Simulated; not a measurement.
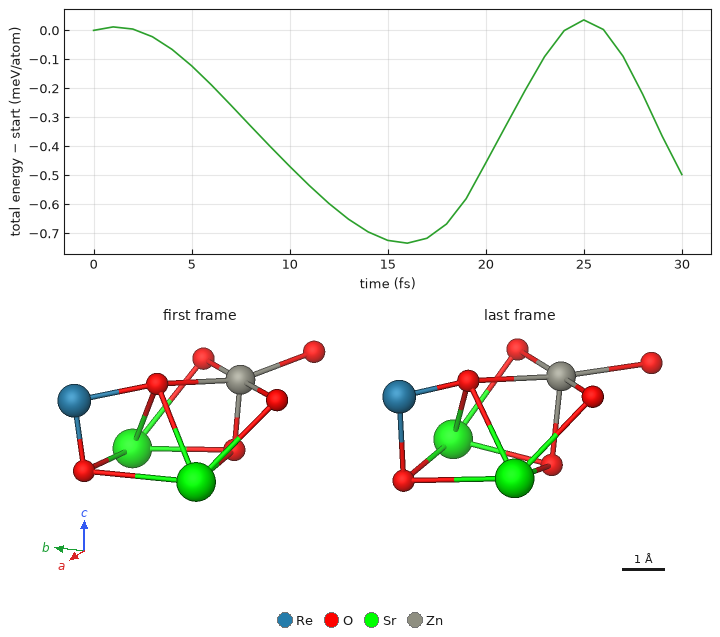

A Born-Oppenheimer molecular dynamics run of a slab of composition Sr2ZnReO6 (10 atoms in the cell), 30 fs long. A ball-and-stick model of the simulation cell, with the vacuum cut short, seen slightly off an axis. Bonds to atoms that aren't drawn are left out.

Level of theory: DFT, PAW plane waves, PBE. Set-up: plane-wave cutoff 420 eV; k-point mesh 3 × 3 × 1; Gaussian smearing 0.1 eV; constant energy (NVE); velocities drawn for 300 K; time step 1 fs.

Is this trajectory numerically sound?

The total energy stays between −0.73 and 0.036 meV per atom of its start. A straight-line fit has a slope that amounts to −0.13 meV per atom over 30 fs (under 0.1 % of the mean kinetic energy), and the ripple about it is 0.3 % of the kinetic energy's fluctuation. With a drift under 2 % and a ripple under 7 %, the integration is accurate. The mean temperature in the second half is 1678 K (standard deviation 426 K). It is well above the start because potential energy is released as heat. The potential energy is still drifting at the end, so the run hasn't reached equilibrium. The potential energy in the second half lies on average 161 meV per atom below the first frame.

Limits of the set-up: the cell has an odd number of electrons but was run without spin polarisation.

Run time: the run behind this (10 atoms in its input) needed 5.2 min (wall time) on 2 threads of Arm Neoverse N1, with a peak memory of 0.95 GiB. Launch command: `dft run input.yaml --threads 2 --pin off --max-ram 2560MiB --backend cpu --events-out ev --progress --plain --runs-dir out`. The host was shared with other jobs. The program was a development build.
